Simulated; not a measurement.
# RuPt3: from a guess to a relaxed structure, part 2 of 3

The task: take a trial cell of RuPt3 to zero force and stress.

DFT PBE, scalar-relativistic, plane waves, PAW.

## (3) Rough relaxation on the coarse mesh

The input, input.yaml:

```yaml
crystal:
  lattice:
    - [-2.55311917, 2.55311917, 2.55311917]
    - [2.55311917, -2.55311917, 2.55311917]
    - [2.55311917, 2.55311917, -2.55311917]
  atoms:
    - { symbol: Ru, position: [0.0, 0.0, 0.0] }
    - { symbol: Pt, position: [0.0, 0.5, 0.5] }
    - { symbol: Pt, position: [0.5, 0.0, 0.5] }
    - { symbol: Pt, position: [0.5, 0.5, 0.0] }
basis:
  ecutwfc: 420
kpoints:
  mp_grid: { grid: [6, 6, 6] }
hamiltonian:
  xc: pbe
scf:
  occupations: { method: gaussian, width: 0.1 }
  lower_state_search: "off"
output:
  forces: true
  stress: true
  eigenvalues: true
relax:
  adjacent_minimum: "off"
  f_tol: 0.04
  max_steps: 70
  cell: { stress_tol: 0.4 }
```

Started as:

```console
> dft run input.yaml --threads 1 --pin off --max-ram 2560MiB --backend cpu --events-out ev --progress --plain --runs-dir out
```

The log of the run:

```text
Warning: RAYON_NUM_THREADS=1 ignored (pool sized by the plan → 1); use --threads N
Engine: dft, x86_64-unknown-linux-gnu
Pseudopotentials: kind: paw
Pseudopotential: Ru, paw, valence charge 16, recommended cutoff 420 eV (normal), Ru.paw
Pseudopotential: Pt, paw, valence charge 18, recommended cutoff 420 eV (normal), Pt.paw
Functional definition: PBE
  parameter kappa = 0.804
  parameter beta = 0.06672455060314922
  exchange = pbe_x(kappa = kappa, mu = beta*pi^2/3)
  correlation = pbe_c(beta = beta)
Crystal: 4 atoms, lattice volume = 66.569 Å³
Basis set: ecut = 420 eV, 1289 PW (Γ), exchange–correlation on 60×60×60 points (8 copies of the dense FFT grid, shifted against one another)
Bands: 42, of which v1, the nominal top of the filled ones, is band 35 counted from 1 (34 counted from 0)
Symmetry: 48 space group operations
Space group: Im-3m (ITA 229), of the structure as read, at distance tolerance 4.1e-5 Å
k-points: 16 of 216
Non-local potential: Ru, projectors of the file, l = 0: 3, l = 1: 2, l = 2: 2, l = 3: 1
Non-local potential: Pt, projectors of the file, l = 0: 3, l = 1: 2, l = 2: 2, l = 3: 1
PAW form: soft (Blöchl's): semilocal exchange-correlation on the pseudo side does not see the compensation charge
PAW one-centre angular grid: Ru, 590 points (default); XC on 64 Gauss nodes
PAW one-centre angular grid: Pt, 590 points (default); XC on 64 Gauss nodes
Initial density: superposition of atomic densities (neutral atoms: chi_scale 0, normalization atom), corrected by the library's trained network
Initial wavefunctions: pseudopotential atomic-orbital guess
Functional: x = pbe(κ = 0.804, μ = 0.2195149727645171), c = pbe(β = 0.06672455060314922)
SCF iter   1: F=—  HF=-43444.760802 eV  |F-HF|=—  |Δ(HF+E_count)|=         —  Δρ=1.07e-2  dr2=1.10e-1  ethr=1.77e-3  ⟨swp⟩=5.1  Hψ=2233  notcnv=0
preconditioner: auto → Kerker (q_TF=auto, 2.751 Å⁻¹)  [metal: Δε(μ)=0.042 eV  Ē_g=6.800 eV  σ=0.100 eV  W_gap=0.23  n_scr=18 (ndim 8)  ℏωp=28.1 eV  f_vac=0.000  D(μ)=8.80/eV (n_scr^D=134)]
SCF iter   2: F=—  HF=-43444.755898 eV  |F-HF|=—  |Δ(HF+E_count)|=   4.90e-3  Δρ=4.82e-3  dr2=2.44e-2  ethr=1.58e-4  ⟨swp⟩=1.0  Hψ=800  notcnv=0
SCF iter   3: F=—  HF=-43444.754669 eV  |F-HF|=—  |Δ(HF+E_count)|=   1.23e-3  Δρ=7.09e-4  dr2=2.55e-4  ethr=3.48e-5  ⟨swp⟩=1.0  Hψ=643  notcnv=0
SCF iter   4: F=—  HF=-43444.754763 eV  |F-HF|=—  |Δ(HF+E_count)|=   9.39e-5  Δρ=1.44e-4  dr2=1.30e-5  ethr=3.64e-7  ⟨swp⟩=2.1  Hψ=1113  notcnv=0
SCF iter   5: F=—  HF=-43444.754768 eV  |F-HF|=—  |Δ(HF+E_count)|=   5.32e-6  Δρ=4.23e-5  dr2=1.64e-6  ethr=1.86e-8  ⟨swp⟩=2.0  Hψ=820  notcnv=0
SCF iter   6: F=-43444.754769 eV  HF=-43444.754769 eV  |F-HF|=2.08e-8  |Δ(HF+E_count)|=   1.45e-7  Δρ=9.06e-6  dr2=4.99e-8  ethr=1.43e-10  ⟨swp⟩=5.5  Hψ=2924  notcnv=0
SCF 1 converged in 6 iterations: F = -43444.754769 eV  dr2 = 4.99e-8
relax step   1: F+E_penalty+E_count = -43444.75476855 eV  Δ(F+E_penalty+E_count) = +0.000e0 eV  max|allowed force component| = 3.255e-29 eV/Å  Δτ_max = 0.0000 Å  P = +12.826 GPa  Ω = 66.569 Å³  (6 SCF iters, dr2 threshold 1.00e-7 eV, accepted)
Crystal: 4 atoms, lattice volume = 74.683 Å³
Basis set: ecut = 420 eV, 1481 PW (Γ), exchange–correlation on 60×60×60 points (8 copies of the dense FFT grid, shifted against one another)
Initial density: handed on by an earlier stage of this run
Initial wavefunctions: those handed on with the density
iter 1 solved again at ethr=6.93e-4 eV; its pass at ethr=3.10e-3 eV (dr2=4.85e-1 eV) is discarded
SCF iter   1: F=—  HF=-43444.802755 eV  |F-HF|=—  |Δ(HF+E_count)|=         —  Δρ=1.79e-2  dr2=4.93e-1  ethr=6.93e-4  ⟨swp⟩=1.0  Hψ=2807  notcnv=0
preconditioner: auto → Kerker (q_TF=auto, 2.699 Å⁻¹)  [metal: Δε(μ)=0.026 eV  Ē_g=6.057 eV  σ=0.100 eV  W_gap=0.14  n_scr=18 (ndim 8)  ℏωp=26.5 eV  f_vac=0.000  D(μ)=10.89/eV (n_scr^D=176)]
SCF iter   2: F=—  HF=-43444.775637 eV  |F-HF|=—  |Δ(HF+E_count)|=   2.71e-2  Δρ=9.05e-3  dr2=1.35e-1  ethr=6.93e-4  ⟨swp⟩=1.0  Hψ=672  notcnv=0
SCF iter   3: F=—  HF=-43444.765166 eV  |F-HF|=—  |Δ(HF+E_count)|=   1.05e-2  Δρ=1.35e-3  dr2=1.16e-3  ethr=1.93e-4  ⟨swp⟩=1.0  Hψ=672  notcnv=0
SCF iter   4: F=—  HF=-43444.765055 eV  |F-HF|=—  |Δ(HF+E_count)|=   1.11e-4  Δρ=2.97e-4  dr2=9.60e-5  ethr=1.66e-6  ⟨swp⟩=2.0  Hψ=1147  notcnv=0
SCF iter   5: F=—  HF=-43444.765071 eV  |F-HF|=—  |Δ(HF+E_count)|=   1.54e-5  Δρ=1.04e-4  dr2=9.30e-6  ethr=1.37e-7  ⟨swp⟩=1.0  Hψ=672  notcnv=0
SCF iter   6: F=-43444.765071 eV  HF=-43444.765071 eV  |F-HF|=8.34e-8  |Δ(HF+E_count)|=   6.84e-7  Δρ=2.14e-5  dr2=3.08e-7  ethr=5.71e-10  ⟨swp⟩=3.2  Hψ=2501  notcnv=0
SCF 2 converged in 6 iterations: F = -43444.765071 eV  dr2 = 3.08e-7
relax step   2: F+E_penalty+E_count = -43444.76507144 eV  Δ(F+E_penalty+E_count) = -1.030e-2 eV  max|allowed force component| = 1.439e-28 eV/Å  Δτ_max = 0.0000 Å  P = -9.635 GPa  Ω = 74.683 Å³  energy of the carried Pulay correction = -3.710e-3 eV  (6 SCF iters, dr2 threshold 4.00e-7 eV, accepted)
Crystal: 4 atoms, lattice volume = 70.972 Å³
Basis set: ecut = 420 eV, 1409 PW (Γ), exchange–correlation on 60×60×60 points (8 copies of the dense FFT grid, shifted against one another)
iter 1 solved again at ethr=1.00e-4 eV; its pass at ethr=3.10e-3 eV (dr2=7.01e-2 eV) is discarded
SCF iter   1: F=—  HF=-43444.904760 eV  |F-HF|=—  |Δ(HF+E_count)|=         —  Δρ=7.15e-3  dr2=7.09e-2  ethr=1.00e-4  ⟨swp⟩=2.0  Hψ=2692  notcnv=0
preconditioner: auto → Kerker (q_TF=auto, 2.722 Å⁻¹)  [metal: Δε(μ)=0.012 eV  Ē_g=6.351 eV  σ=0.100 eV  W_gap=0.07  n_scr=18 (ndim 8)  ℏωp=27.2 eV  f_vac=0.000  D(μ)=9.77/eV (n_scr^D=140)]
SCF iter   2: F=—  HF=-43444.900322 eV  |F-HF|=—  |Δ(HF+E_count)|=   4.44e-3  Δρ=3.64e-3  dr2=1.95e-2  ethr=1.00e-4  ⟨swp⟩=1.0  Hψ=672  notcnv=0
SCF iter   3: F=—  HF=-43444.898621 eV  |F-HF|=—  |Δ(HF+E_count)|=   1.70e-3  Δρ=5.44e-4  dr2=1.91e-4  ethr=2.78e-5  ⟨swp⟩=1.0  Hψ=672  notcnv=0
SCF iter   4: F=—  HF=-43444.898606 eV  |F-HF|=—  |Δ(HF+E_count)|=   1.43e-5  Δρ=9.98e-5  dr2=6.42e-6  ethr=2.73e-7  ⟨swp⟩=2.8  Hψ=1167  notcnv=0
iter 5 did not close the SCF: its close was put off for the readings that it lacked (scf_convergence_deferred on its scf_iter line)
SCF iter   5: F=-43444.898608 eV  HF=-43444.898608 eV  |F-HF|=1.35e-7  |Δ(HF+E_count)|=   1.36e-6  Δρ=2.10e-5  dr2=2.75e-7  ethr=9.17e-9  ⟨swp⟩=1.6  Hψ=850  notcnv=0
SCF iter   6: F=-43444.898608 eV  HF=-43444.898608 eV  |F-HF|=9.87e-9  |Δ(HF+E_count)|=   1.46e-7  Δρ=7.20e-6  dr2=4.92e-8  ethr=3.93e-10  ⟨swp⟩=2.4  Hψ=2470  notcnv=0
SCF 3 converged in 6 iterations: F = -43444.898608 eV  dr2 = 4.92e-8
relax step   3: F+E_penalty+E_count = -43444.89860797 eV  Δ(F+E_penalty+E_count) = -1.335e-1 eV  max|allowed force component| = 1.456e-28 eV/Å  Δτ_max = 0.0000 Å  P = -1.303 GPa  Ω = 70.972 Å³  energy of the carried Pulay correction = -2.067e-3 eV  (6 SCF iters, dr2 threshold 4.00e-7 eV, accepted)
Crystal: 4 atoms, lattice volume = 70.497 Å³
iter 1 solved again at ethr=1.71e-6 eV; its pass at ethr=3.10e-3 eV (dr2=1.20e-3 eV) is discarded
SCF iter   1: F=—  HF=-43444.900914 eV  |F-HF|=—  |Δ(HF+E_count)|=         —  Δρ=9.74e-4  dr2=1.32e-3  ethr=1.71e-6  ⟨swp⟩=2.2  Hψ=2619  notcnv=0
preconditioner: auto → Kerker (q_TF=auto, 2.725 Å⁻¹)  [metal: Δε(μ)=0.016 eV  Ē_g=6.447 eV  σ=0.100 eV  W_gap=0.09  n_scr=18 (ndim 8)  ℏωp=27.3 eV  f_vac=0.000  D(μ)=9.92/eV (n_scr^D=140)]
SCF iter   2: F=—  HF=-43444.900828 eV  |F-HF|=—  |Δ(HF+E_count)|=   8.53e-5  Δρ=4.88e-4  dr2=3.53e-4  ethr=1.71e-6  ⟨swp⟩=1.0  Hψ=672  notcnv=0
SCF iter   3: F=—  HF=-43444.900811 eV  |F-HF|=—  |Δ(HF+E_count)|=   1.71e-5  Δρ=7.36e-5  dr2=5.10e-6  ethr=5.04e-7  ⟨swp⟩=1.0  Hψ=672  notcnv=0
iter 4 did not close the SCF: its close was put off for the readings that it lacked (scf_convergence_deferred on its scf_iter line)
SCF iter   4: F=-43444.900810 eV  HF=-43444.900810 eV  |F-HF|=1.98e-9  |Δ(HF+E_count)|=   8.89e-7  Δρ=1.46e-5  dr2=1.35e-7  ethr=7.28e-9  ⟨swp⟩=1.7  Hψ=867  notcnv=0
iter 5 did not close the SCF: its close was put off for the readings that it lacked (scf_convergence_deferred on its scf_iter line)
SCF iter   5: F=-43444.900810 eV  HF=-43444.900810 eV  |F-HF|=3.26e-9  |Δ(HF+E_count)|=   1.26e-8  Δρ=3.27e-6  dr2=6.67e-9  ethr=1.93e-10  ⟨swp⟩=2.4  Hψ=1122  notcnv=0
SCF iter   6: F=-43444.900810 eV  HF=-43444.900810 eV  |F-HF|=3.13e-10  |Δ(HF+E_count)|=   3.81e-9  Δρ=1.09e-6  dr2=1.15e-9  ethr=9.52e-12  ⟨swp⟩=1.6  Hψ=1759  notcnv=0
SCF 4 converged in 6 iterations: F = -43444.900810 eV  dr2 = 1.15e-9
relax step   4: F+E_penalty+E_count = -43444.90081026 eV  Δ(F+E_penalty+E_count) = -2.202e-3 eV  max|allowed force component| = 4.294e-29 eV/Å  Δτ_max = 0.0000 Å  P = -0.027 GPa  Ω = 70.497 Å³  energy of the carried Pulay correction = -1.851e-3 eV  (6 SCF iters, dr2 threshold 4.00e-7 eV, accepted)
Basis set: ecut = 420 eV, 1409 PW (Γ), exchange–correlation on 64×64×64 points (8 copies of the dense FFT grid, shifted against one another)
Initial wavefunctions: pseudopotential atomic-orbital guess (no wavefunctions were taken with the density)
iter 1 solved again at ethr=5.37e-8 eV; its pass at ethr=3.10e-3 eV (dr2=3.76e-5 eV) is discarded
SCF iter   1: F=—  HF=-43444.902255 eV  |F-HF|=—  |Δ(HF+E_count)|=         —  Δρ=1.83e-4  dr2=2.94e-6  ethr=5.37e-8  ⟨swp⟩=3.1  Hψ=3972  notcnv=0
preconditioner: auto → Kerker (q_TF=auto, 2.725 Å⁻¹)  [metal: Δε(μ)=0.018 eV  Ē_g=6.449 eV  σ=0.100 eV  W_gap=0.10  n_scr=18 (ndim 8)  ℏωp=27.3 eV  f_vac=0.000  D(μ)=9.95/eV (n_scr^D=140)]
SCF iter   2: F=—  HF=-43444.902271 eV  |F-HF|=—  |Δ(HF+E_count)|=   1.61e-5  Δρ=9.48e-5  dr2=7.51e-7  ethr=4.20e-9  ⟨swp⟩=1.1  Hψ=741  notcnv=0
SCF iter   3: F=—  HF=-43444.902279 eV  |F-HF|=—  |Δ(HF+E_count)|=   8.34e-6  Δρ=4.26e-6  dr2=4.04e-9  ethr=1.07e-9  ⟨swp⟩=3.1  Hψ=1229  notcnv=0
iter 4 did not close the SCF: its close was put off for the readings that it lacked (scf_convergence_deferred on its scf_iter line)
SCF iter   4: F=-43444.902279 eV  HF=-43444.902279 eV  |F-HF|=7.28e-11  |Δ(HF+E_count)|=   6.29e-9  Δρ=4.74e-7  dr2=6.37e-11  ethr=5.77e-12  ⟨swp⟩=2.1  Hψ=961  notcnv=0
iter 5 did not close the SCF: its close was put off for the readings that it lacked (scf_convergence_deferred on its scf_iter line)
SCF iter   5: F=-43444.902279 eV  HF=-43444.902279 eV  |F-HF|=2.91e-11  |Δ(HF+E_count)|=  8.73e-11  Δρ=1.07e-7  dr2=5.97e-12  ethr=1.00e-12  ⟨swp⟩=1.8  Hψ=685  notcnv=0
iter 6 did not close the SCF: its close was put off for the readings that it lacked (scf_convergence_deferred on its scf_iter line)
SCF iter   6: F=-43444.902279 eV  HF=-43444.902279 eV  |F-HF|=0.00e0  |Δ(HF+E_count)|=  1.46e-11  Δρ=2.77e-8  dr2=8.73e-13  ethr=1.00e-12  ⟨swp⟩=1.0  Hψ=672  notcnv=0
iter 7 did not close the SCF: its close was put off for the readings that it lacked (scf_convergence_deferred on its scf_iter line)
SCF iter   7: F=-43444.902279 eV  HF=-43444.902279 eV  |F-HF|=7.28e-12  |Δ(HF+E_count)|=  1.46e-11  Δρ=9.52e-9  dr2=4.47e-14  ethr=1.00e-12  ⟨swp⟩=1.0  Hψ=672  notcnv=0
SCF iter   8: F=-43444.902279 eV  HF=-43444.902279 eV  |F-HF|=7.28e-12  |Δ(HF+E_count)|=  7.28e-12  Δρ=3.38e-9  dr2=6.37e-15  ethr=1.00e-12  ⟨swp⟩=1.2  Hψ=1411  notcnv=0
SCF 5 converged in 8 iterations: F = -43444.902279 eV  dr2 = 6.37e-15
relax step   5: F+E_penalty+E_count = -43444.90227941 eV  Δ(F+E_penalty+E_count) = -1.469e-3 eV  max|allowed force component| = 3.316e-29 eV/Å  Δτ_max = 0.0000 Å  P = -0.054 GPa  Ω = 70.497 Å³  stress off target by 5.36e-2 GPa  SCF on the basis re-selected at this cell (its energy is not comparable with the rows above)  (8 SCF iters)
basis re-selected at this cell: Δ(F+E_penalty+E_count) = -1.469e-3 eV, ΔP = -0.027 GPa vs the last step (what re-selecting the basis moved, of the pressure what is left beyond the Pulay correction that the steps carried, after the strain that the cell walked since its last selection, with what the two solves' SCF thresholds leave and, on support functions, any second-order correction that the steps lacked; it is no measure of the basis error at this ecutwfc). The dense FFT grid was sized anew with the basis: this SCF ran on 32×32×32 points, the steps before it on 30×30×30, so part of this shift can come from that change (see relax.cell in the input reference). This SCF's stress stands 5.36e-2 GPa from its target on what of the cell is left free (relax.cell.stress_tol is 4.00e-1 GPa) and its largest allowed force component is 3.32e-29 eV/Å (relax.f_tol is 4.00e-2 eV/Å): within both
SCF converged after 8 iterations
Free energy (F): -43444.902279 eV
Harris-Foulkes:  -43444.902279 eV  (|F-HF|=7.28e-12)
Internal energy: -43444.852541 eV  (E = F + TS)
E sigma→0 (E₀):  -43444.877410 eV
Entropy (-TS):   -0.049739 eV (-12.435 meV/atom)
Fermi energy:    18.574425 eV
--- Per-component energies (eV) ---
  E_band       = -751.952364
  E_kinetic    = 2426.137514
  E_local      = -6893.233899  (includes V_loc(G=0)·N_el)
  E_nonlocal   = 945.956179
  E_hartree    = 2502.511135
  E_xc         = -972.921470
  E_vxc        = -1143.521636  (∫ρ·V_xc dr)
  E_paw        = -31825.061279  (= ΣΔE_a)
  E_vpaw       = -1092.313252  (= ΣTr[D̂ρ^β])
  E_aug_tail   = 0.000454  (compensation charges beyond the density's cutoff)
  E_ewald      = -9628.241175
  E_smearing   = -0.049739  (= −TS)
  E_closure    = -0.000000  (closes the sum)
  Σ components = -43444.902279   (vs F -43444.902279, Δ=0.00e0)
--- Forces (eV/Å), atoms counted from 1 ---
  atom   1  Ru    -0.00000000     0.00000000    -0.00000000
  atom   2  Pt     0.00000000    -0.00000000     0.00000000
  atom   3  Pt     0.00000000    -0.00000000    -0.00000000
  atom   4  Pt     0.00000000     0.00000000     0.00000000
  max |Σ_I F_I| component: 1.14e-28 eV/Å
--- Stress (GPa, compression-positive) ---
       -0.053606      -0.000000      -0.000000
       -0.000000      -0.053606       0.000000
        0.000000       0.000000      -0.053606
  P = ⅓ Tr σ = -0.0536 GPa (-0.536 kbar)
--- Band table (eV; the first three rows and the last of 16) ---
  k-point 0: bands = ["-79.7455", "-79.7045", "-79.7045", "-53.8609", "-34.1666", "-34.1666", "-34.1666", "-33.9739", "-33.9739", "-33.9739", "-33.6868", "-33.6868", "-33.6868", "-23.8622", "-23.8622", "-23.8622", "10.3049", "12.6403", "12.6403", "12.6403", "12.8213", "12.8213", "14.1168", "14.2214", "14.2214", "16.8772", "16.8772", "16.8772", "17.4896", "17.4896", "17.4896", "19.2350", "19.2350", "19.2350", "20.4120", "20.9413", "20.9413", "22.9067", "22.9067", "22.9067", "23.4721", "23.4721"]
  k-point 1: bands = ["-79.7431", "-79.7069", "-79.7045", "-53.8610", "-34.1668", "-34.1359", "-34.1350", "-33.9733", "-33.9732", "-33.9718", "-33.7199", "-33.7189", "-33.6874", "-23.8664", "-23.8661", "-23.8624", "10.6966", "12.8434", "12.8656", "12.9375", "12.9599", "13.1054", "14.0796", "14.4081", "14.4756", "16.6181", "16.6235", "16.6419", "17.1900", "17.3975", "17.4089", "18.8569", "19.0506", "19.0871", "19.1502", "19.9116", "19.9697", "21.4185", "23.1414", "23.5095", "23.6425", "23.9519"]
  k-point 2: bands = ["-79.7368", "-79.7132", "-79.7046", "-53.8612", "-34.1671", "-34.0521", "-34.0492", "-33.9721", "-33.9713", "-33.9673", "-33.8094", "-33.8064", "-33.6885", "-23.8748", "-23.8738", "-23.8628", "11.7010", "13.3315", "13.3869", "13.5063", "13.5916", "13.9368", "13.9933", "15.0709", "15.1148", "15.6941", "15.8727", "16.2019", "16.5326", "17.2386", "17.4574", "17.5701", "17.7278", "18.4005", "18.5199", "18.6518", "18.7542", "19.0020", "23.5262", "23.7677", "23.9260", "24.5558"]
  k-point 15: bands = ["-79.7316", "-79.7316", "-79.6912", "-53.8608", "-34.1752", "-34.1752", "-34.1752", "-33.9644", "-33.9644", "-33.9644", "-33.6886", "-33.6886", "-33.6886", "-23.8630", "-23.8630", "-23.8630", "12.5939", "12.5939", "13.1895", "13.5145", "13.6705", "13.6705", "13.6705", "13.8278", "13.8278", "16.4673", "16.4673", "16.4673", "17.1367", "17.1367", "17.1367", "18.0382", "18.0382", "18.0382", "19.4131", "19.4131", "19.4131", "20.8743", "20.8743", "23.2862", "23.2862", "24.1085"]
--- Relaxed structure (4 steps of the walk, 4 accepted, 1 SCFs on fresh bases) ---
  F+E_penalty+E_count = -43444.90227941 eV   max|allowed force component| = 3.316e-29 eV/Å   (the final SCF, on the basis selected at the relaxed cell)
  cell:  # Å, volume = 70.4971 Å³
    - [-2.602378029702882, 2.602378029702882, 2.602378029702882]
    - [2.602378029702882, -2.602378029702882, 2.602378029702882]
    - [2.602378029702882, 2.602378029702882, -2.602378029702882]
  atoms:
    - { symbol: Ru, position: [2.6519903729946712e-36, -1.453683612156184e-35, -9.920408434603164e-36] }
    - { symbol: Pt, position: [9.692143221978546e-36, 0.5, 0.5] }
    - { symbol: Pt, position: [0.5, -7.577809774482079e-35, 0.5] }
    - { symbol: Pt, position: [0.5, 0.5, 1.231961999990398e-34] }
```

Wall time 6.8 s (1 thread of Intel Xeon 6975P-C (Granite Rapids), shared host); peak memory 0.42 GiB.

Relaxation path:

```csv
step,energy from step 1 (eV/cell),largest force component (eV/Å),pressure (GPa),volume (Å³)
1,0.0000,0.0000,12.83,66.57
2,-0.0103,0.0000,-9.63,74.68
3,-0.1438,0.0000,-1.30,70.97
4,-0.1460,0.0000,-0.03,70.50
5,-0.1475,0.0000,-0.05,70.50
```

Step 1 is the start. Step 5 repeats the geometry before it on a plane-wave basis chosen anew for that cell, so its energy need not be comparable with the rows above.

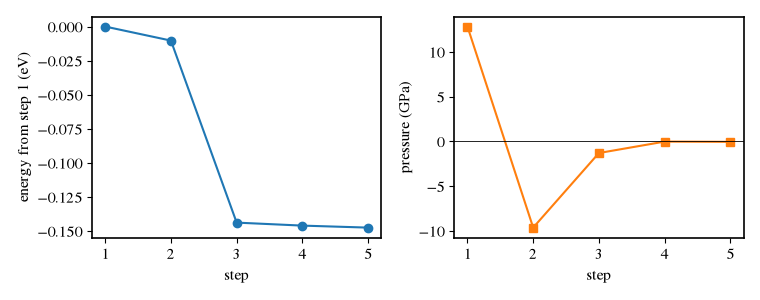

Energy and pressure along the relaxation.

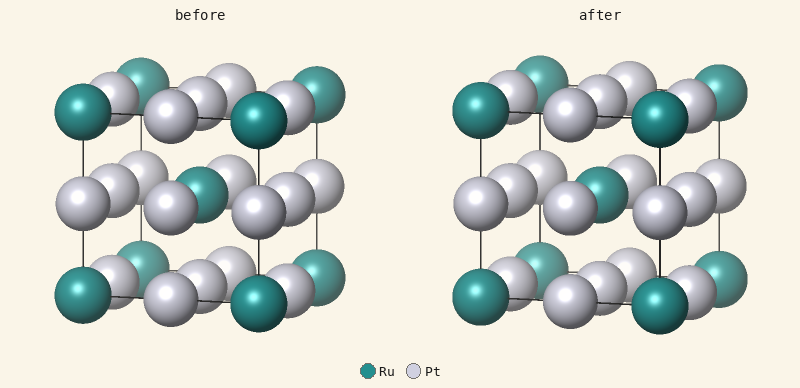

Before and after, at one scale. The change is too small to see at this scale.

Lengths and angles in the start's conventional setting:

|  | before | after | change |
| --- | --- | --- | --- |
| a (Å) | 5.106 | 5.205 | +1.9 % |
| b (Å) | 5.106 | 5.205 | +1.9 % |
| c (Å) | 5.106 | 5.205 | +1.9 % |
| volume (Å³/atom) | 16.64 | 17.62 | +5.9 % |
| shortest distance (Å) | 2.553 | 2.602 | +1.9 % |
| space group (0.01 Å) | Im-3m | Im-3m | same |

Forces and stress were held to the start's 48 operations: a distortion of lower symmetry was not tested.

## (4) Spin check on a coarse mesh

The input, input.yaml:

```yaml
crystal:
  lattice:
    - [-2.6023780297, 2.6023780297, 2.6023780297]
    - [2.6023780297, -2.6023780297, 2.6023780297]
    - [2.6023780297, 2.6023780297, -2.6023780297]
  atoms:
    - { symbol: Ru, position: [0.0, 0.0, 0.0], spin: 1.0 }
    - { symbol: Pt, position: [0.0, 0.5, 0.5] }
    - { symbol: Pt, position: [0.5, 0.0, 0.5] }
    - { symbol: Pt, position: [0.5, 0.5, 0.0] }
basis:
  ecutwfc: 420
kpoints:
  mp_grid: { grid: [6, 6, 6] }
hamiltonian:
  xc: pbe
scf:
  occupations: { method: gaussian, width: 0.1 }
  lower_state_search: "off"
output:
  forces: true
  stress: true
  eigenvalues: true
  populations: true
magnetization:
  spin_polarized: true
```

Started as:

```console
> dft run input.yaml --threads 1 --pin off --max-ram 2560MiB --backend cpu --events-out ev --progress --plain --runs-dir out
```

The log of the run, shortened:

```text
[...]
SCF converged after 16 iterations
Magnetization: 2.5660 μB (36.2830 up, 33.7170 down)
Absolute magnetization: 2.5948 μB (∫|ρ↑−ρ↓|, with the PAW one-centre terms)
Spin contamination: 0.0613 ħ² per cell (⟨S²⟩ above its minimum at these occupations)
[...]
        2.724047      -0.000000       0.000000
        0.000000       2.724047       0.000000
        0.000000       0.000000       2.724047
  P = ⅓ Tr σ = 2.7240 GPa (27.240 kbar)
--- Band table (eV; the first three rows and the last of 32) ---
[...]
--- Löwdin populations: 4 sites ---
  site symbol       q [e]    m [muB]
     0     Ru     15.9014     1.8316
     1     Pt     17.8997     0.2476
     2     Pt     17.8997     0.2476
     3     Pt     17.8997     0.2476
  spilling = 0.005708 (of n_electrons = 70.000000)
```

Run time: 5.1 s. Hardware: 1 thread of Intel Xeon 6975P-C (Granite Rapids), shared host; peak memory 0.44 GiB.

By site:

```
atom  moment in the atom's sphere (μB)  Löwdin electrons
 Ru1                              1.62             15.90
 Pt2                              0.24             17.90
 Pt3                              0.24             17.90
 Pt4                              0.24             17.90
```

The Löwdin counts miss 0.40 of the 70 electrons, which the atomic orbitals do not span, so they are no charges.

The same cell is solved with trial moments on Ru. The largest site moment that stays is 1.62 μB and the cell's total 2.57 μB. The workflow keeps spin only above 0.25 μB on a site, so spin is kept from here on.

(Continued in part 3 of 3.)
